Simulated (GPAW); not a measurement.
# Fe6 on Ru4 0001: which magnetic order is lowest, part 2 of 2

Does Fe6 on Ru4 0001 prefer parallel or opposed moments, or none?

GPAW 26.7.0; PBE; plane waves with GPAW's PAW setups, scalar-relativistic.

So far. Step 2 (Start 1: ferro ++++++): After 96 cycles the largest moment stands at 2.75 μB.

### Step 3. Order 2, typed as ferri +++++-

An opposed order shows whether the pairs that it reverses prefer unlike signs.

order2.py

```python
import json
import numpy as np
from ase import Atoms
from ase.parallel import paropen, parprint
from gpaw import GPAW

atoms = Atoms(['Ru', 'Ru', 'Ru', 'Ru', 'Fe', 'Fe', 'Fe', 'Fe', 'Fe', 'Fe'],
    cell=[[2.706, 0.0, 0.0],
         [-1.353, 2.343465, 0.0],
         [0.0, 0.0, 29.740518]],
    scaled_positions=[[0.0, 0.0, 0.201745],
         [0.333333, 0.666667, 0.273856],
         [0.0, 0.0, 0.345968],
         [0.333333, 0.666667, 0.418079],
         [0.0, 0.0, 0.485419],
         [0.333333, 0.666667, 0.547986],
         [0.0, 0.0, 0.610553],
         [0.333333, 0.666667, 0.67312],
         [0.0, 0.0, 0.735688],
         [0.333333, 0.666667, 0.798255]],
    pbc=True,
    magmoms=[0.0, 0.0, 0.0, 0.0, 2.6, 2.6, 2.6, 2.6, 2.6, -2.6])
atoms.calc = GPAW(mode={'name': 'pw', 'ecut': 450},
    xc='PBE',
    kpts={'size': (18, 18, 1), 'gamma': True},
    occupations={'name': 'fermi-dirac', 'width': 0.05},
    convergence={'density': 1e-05, 'energy': 1e-05},
    maxiter=200,
    mixer={'name': 'pulay', 'beta': 0.03, 'nmaxold': 8, 'weight': 100},
    symmetry={'tolerance': 1e-4},
    txt='order2.txt')
e = atoms.get_potential_energy(force_consistent=True)
res = {'free_energy': e, 'energy_sigma0': atoms.get_potential_energy(), 'fermi_energy': atoms.calc.get_fermi_level()}
res['moments'] = atoms.get_magnetic_moments().tolist()
res['total'] = atoms.get_magnetic_moment()
parprint('site moments (muB):', np.round(res['moments'], 3))
parprint(f"total moment: {res['total']:.3f} muB")
parprint(f'free energy: {e:.6f} eV')
atoms.calc.write('order2.gpw')
with paropen('results.json', 'w') as f:
    json.dump(res, f)
```

On the command line:

```
OMP_NUM_THREADS=1 mpirun -n 4 gpaw python order2.py > order2.log
```

Numbers of over 12 decimals in the logs are rounded to 6 here.

Log:

```text
site moments (muB): [-0.     0.036 -0.051 -0.134  2.05   2.225  2.23   2.267  1.064 -2.572]
total moment: 7.145 muB
free energy: -87.890814 eV

--- order2.txt ---
Input parameters:
  mode=PW(ecut=450),
  convergence={'density': 1e-05, 'energy': 1e-05},
  kpts=MonkhorstPack(size=(18, 18, 1), gamma=True),
  maxiter=200,
  mixer=Pulay(name='pulay', nmaxold=8, beta=0.03, weight=100, sigma=0.015, g_ss=None),
  occupations=Occupations(name='fermi-dirac', width=0.05),
  symmetry=Symmetry(tolerance=0.0001),
  xc=XC(name='PBE')

Diagonalizing LCAO Hamiltonian
Converting LCAO to pw mode

        Fe

       Fe
        Fe

       Fe

        Fe

       Fe

        Ru

       Ru

        Ru

       Ru

Atoms  # Å, Bohr magnetons
|   | symbol |         x |        y |         z |    initial magnetic moments |
|---|--------|-----------|----------|-----------|-----------------------------|
| 0 |     Ru |  0.000000 | 0.000000 |  6.000001 | ( 0.0000,  0.0000,  0.0000) |
| 1 |     Ru | -0.000001 | 1.562311 |  8.144619 | ( 0.0000,  0.0000,  0.0000) |
| 2 |     Ru |  0.000000 | 0.000000 | 10.289268 | ( 0.0000,  0.0000,  0.0000) |
| 3 |     Ru | -0.000001 | 1.562311 | 12.433886 | ( 0.0000,  0.0000,  0.0000) |
| 4 |     Fe |  0.000000 | 0.000000 | 14.436613 | ( 0.0000,  0.0000,  2.6000) |
| 5 |     Fe | -0.000001 | 1.562311 | 16.297387 | ( 0.0000,  0.0000,  2.6000) |
| 6 |     Fe |  0.000000 | 0.000000 | 18.158162 | ( 0.0000,  0.0000,  2.6000) |
| 7 |     Fe | -0.000001 | 1.562311 | 20.018937 | ( 0.0000,  0.0000,  2.6000) |
| 8 |     Fe |  0.000000 | 0.000000 | 21.879742 | ( 0.0000,  0.0000,  2.6000) |
| 9 |     Fe | -0.000001 | 1.562311 | 23.740517 | ( 0.0000,  0.0000, -2.6000) |

Unit cell  # Å
| periodic |         x |        y |         z |   lengths |     angles |
|----------|-----------|----------|-----------|-----------|------------|
|      yes |  2.706000 | 0.000000 |  0.000000 |  2.706000 |  90.000000 |
|      yes | -1.353000 | 2.343465 |  0.000000 |  2.706000 |  90.000000 |
|      yes |  0.000000 | 0.000000 | 29.740518 | 29.740518 | 119.999997 |

Number of symmetries: 6

BZ-sampling:
  Number of BZ points: 324
  Number of IBZ points: 37

  Monkhorst-Pack size: [18, 18, 1]
  Monkhorst-Pack shift: [0.027778, 0.027778, 0.0]

Plane wave coefficients: 4114
Cutoff: 450.000000 eV

Spin-components: 2 (collinear spins)
Bands:           78
Projectors:      60
Spin-degeneracy: 1
Datatype:        complex128

Parallelization:
  kpt:    4
  domain: 1
  band:   1

Density:
  Valence electrons: 112.0
  Components: 2
  Grid points: [ 14  14 147]
  Charge: 0.0  # |e|

Potential:
  Grid points: [ 14  14 147]

[... setups left out ...]
Reference energy: -700697.227531  # eV

eigensolver:
  PPCG
  Converge bands: occupied
  niter=2

density mixing:
  Pulay-Mixer
  Linear mixing parameters: 0.03
  Old densities: 8
  Fourier metric: weight=100, sigma=0.015

occupation numbers:
  Fermi-Dirac:
    width: 0.0500  # eV

poisson solver:
  ecut: 3600.000000  # eV

xc functional:
  name: PBE with 2 nearest neighbor stencil

convergence criteria:
- Maximum integral of absolute [dens]ity change: 1e-05 electrons / valence electron
- Maximum [total energy] change in last 3 cyles: 1e-05 eV / valence electron
- Maximum integral of absolute [eigenst]ate change: 4e-08 eV^2 / valence electron
maximum number of iterations: 200

SCF iterations
|iter     |      energy | eigst |  dens |  magmom |
|---------|-------------|-------|-------|---------|
|iter:   1|       0s | -119.970207 | +0.31 |       | +10.4166|
|iter:   2|      10s |-1052.337608 | +1.88 | -0.47 | +10.2180|
|iter:   3|      20s | -186.011506 | +1.02 | -0.12 | +10.1504|
|iter:   4|      29s | -116.831185 | +0.98 | -0.44 | +10.1652|
|iter:   5|      39s |  -94.645478 | +0.31 | -0.61 | +10.1558|
|iter:   6|      49s |  -98.130061 | -0.80 | -0.85 | +10.1472|
|iter:   7|      59s |  -94.711414 | -1.48 | -0.81 | +10.1432|
|iter:   8|      69s |  -91.126326 | -1.52 | -0.91 | +10.1222|
|iter:   9|      79s |  -90.627775 | -2.14 | -0.98 | +10.0756|
|iter:  10|      89s |  -90.617374 | -2.48 | -0.98 |  +9.9962|
[... 97 iterations left out ...]
|iter: 108|    1002s |  -87.836250c| -8.12c| -4.77 |  +7.1450|
|iter: 109|    1006s |  -87.836252c| -8.25c| -4.80 |  +7.1451|
|iter: 110|    1011s |  -87.836254c| -8.47c| -4.79 |  +7.1450|
|iter: 111|    1016s |  -87.836255c| -8.74c| -4.78 |  +7.1448|
|iter: 112|    1021s |  -87.836256c| -8.56c| -4.78 |  +7.1447|
|iter: 113|    1025s |  -87.836258c| -8.17c| -4.83 |  +7.1443|
|iter: 114|    1030s |  -87.836257c| -8.26c| -4.84 |  +7.1444|
|iter: 115|    1035s |  -87.836258c| -8.55c| -4.92 |  +7.1444|
|iter: 116|    1039s |  -87.836259c| -8.80c| -4.94 |  +7.1445|
|iter: 117|    1044s |  -87.836259c| -8.90c| -5.01c|  +7.1447|

Converged in 117 steps
Energy contributions relative to reference atoms: (reference = -700697.227531)

Energy contributions:
  Kinetic:          25.479687
  Coulomb:         -34.299215
  Zero:              0.153845
  External:          0.000000
  Xc:              -79.116020
  Entropy:          -0.109110
  Spinorbit:         0.000000
  ----------------------------
  Free energy:     -87.890814
  Extrapolated:    -87.836259

dipole moment: (-32.109318, -26.252002, 0.067771)  # |e|*Ang

Total magnetic moment: (0.000000, 0.000000, 7.144680)

Local magnetic moments
|        x |        y |         z |
|----------|----------|-----------|
| 0.000000 | 0.000000 | -0.000333 |  # Ru   0
| 0.000000 | 0.000000 |  0.035940 |  # Ru   1
| 0.000000 | 0.000000 | -0.051101 |  # Ru   2
| 0.000000 | 0.000000 | -0.133914 |  # Ru   3
| 0.000000 | 0.000000 |  2.049919 |  # Fe   4
| 0.000000 | 0.000000 |  2.225356 |  # Fe   5
| 0.000000 | 0.000000 |  2.230201 |  # Fe   6
| 0.000000 | 0.000000 |  2.266982 |  # Fe   7
| 0.000000 | 0.000000 |  1.064468 |  # Fe   8
| 0.000000 | 0.000000 | -2.571620 |  # Fe   9

Fermi level: 6.013
Eigenvalues  # (at kpt = [-0.000, -0.000, 0.000])
| band index |      eig [eV] | occ [0-1] |      eig [eV] | occ [0-1] |
|------------|---------------|-----------|---------------|-----------|
|          0 |       -67.179 |     1.000 |       -67.162 |     1.000 |
|        ... |               |           |               |           |
|         52 |         4.706 |     1.000 |         5.710 |     0.998 |
|         53 |         4.706 |     1.000 |         5.778 |     0.991 |
|         54 |         5.121 |     1.000 |         5.937 |     0.820 |
|         55 |         5.121 |     1.000 |         5.938 |     0.820 |
|         56 |         5.258 |     1.000 |         6.058 |     0.289 |
|         57 |         5.380 |     1.000 |         6.059 |     0.288 |
|         58 |         5.380 |     1.000 |         6.297 |     0.003 |
|         59 |         5.634 |     0.999 |         6.388 |     0.001 |
|         60 |         5.634 |     0.999 |         6.388 |     0.001 |
|         61 |         5.805 |     0.985 |         6.491 |     0.000 |
|         62 |         5.805 |     0.985 |         6.726 |     0.000 |
|         63 |         6.018 |     0.475 |         6.726 |     0.000 |
|         64 |         6.238 |     0.011 |         6.767 |     0.000 |
|         65 |         6.263 |     0.007 |         7.013 |     0.000 |
|         66 |         6.263 |     0.007 |         7.052 |     0.000 |
|        ... |               |           |               |           |
|         77 |        10.450 |     0.000 |        10.436 |     0.000 |

No gap
No difference between direct/indirect transitions
```

Wall time 18 min (4 MPI ranks of Arm Neoverse V2, shared host); peak memory 1.4 GiB.

Spin moment in the augmentation sphere by atom:

```csv
atom,spin moment in the augmentation sphere (μB)
Ru1,0.00
Ru2,0.04
Ru3,-0.05
Ru4,-0.13
Fe5,2.05
Fe6,2.23
Fe7,2.23
Fe8,2.27
Fe9,1.06
Fe10,-2.57
```

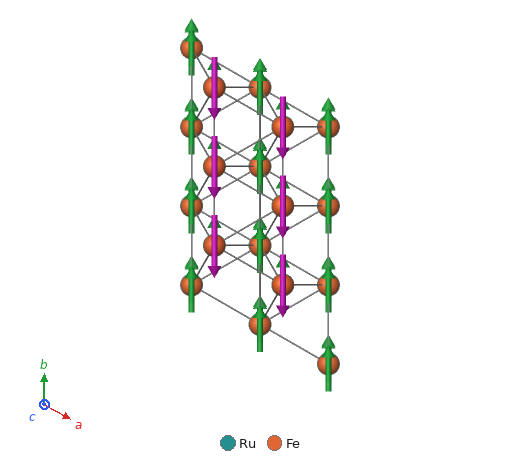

Spin moment in the augmentation sphere as arrows, the longest 2.57 μB. Up and down stand for the sign. Arrows give size and sign along the axis of quantisation, drawn up and down the page. Each arrow also spans its atom, so small moments look longer than they are. The two directions have two colours. 2×3×1 cells are drawn. Some periodic images of atoms are drawn too.

This step gave:

```
magnetization : 7.145 μB
final state   : ferrimagnetic
```

It lies 16.4 meV a seeded atom over the first start, and its largest moment is 2.57 μB against 2.75 μB.

### Step 4. Ranking

These are free energies at a smearing of 0.05 eV, so its entropy term is in the differences. They are divided by the number of seeded atoms, so that cells of unlike size compare.

Orders:

```csv
start,final state,typed order kept,energy over the lowest (meV a seeded atom),largest site moment (μB),net moment (μB a primitive cell),mesh matched,CPU time (s)
ferro ++++++,ferromagnetic,yes,0,2.748,13.36,yes,3535
ferri +++++-,ferrimagnetic,yes,16.38,2.572,7.145,yes,4253
```

### Step 5. Summary of results

```json
{
 "lowest state found": "ferromagnetic (typed ferro ++++++)",
 "largest site moment": "2.75 μB",
 "next state": "ferrimagnetic, 16.4 meV a seeded atom higher"
}
```

The lowest state found is ferromagnetic, reached from the start ferro ++++++, with moments up to 2.75 μB. The next state costs 16 meV a seeded atom. This is the lowest of 2 finished starts, no proof of the ground state.

[Logs and program files are shortened in this print: banners, set-up blocks, solver, clock and traceback lines can be left out without a mark of their own.]

[Logs are printed without paths, hosts, clocks, repeated set-up lines and the standing remarks that a program may print on its own settings, such as how far it seeks lower states.]

[Hosts, paths, dates, database ids (printed as entryN), source tags and the programs' standing remarks are cut or masked in the printed files.]

[Where a cell is said to come from a database of computed structures, the database is the Materials Project.]
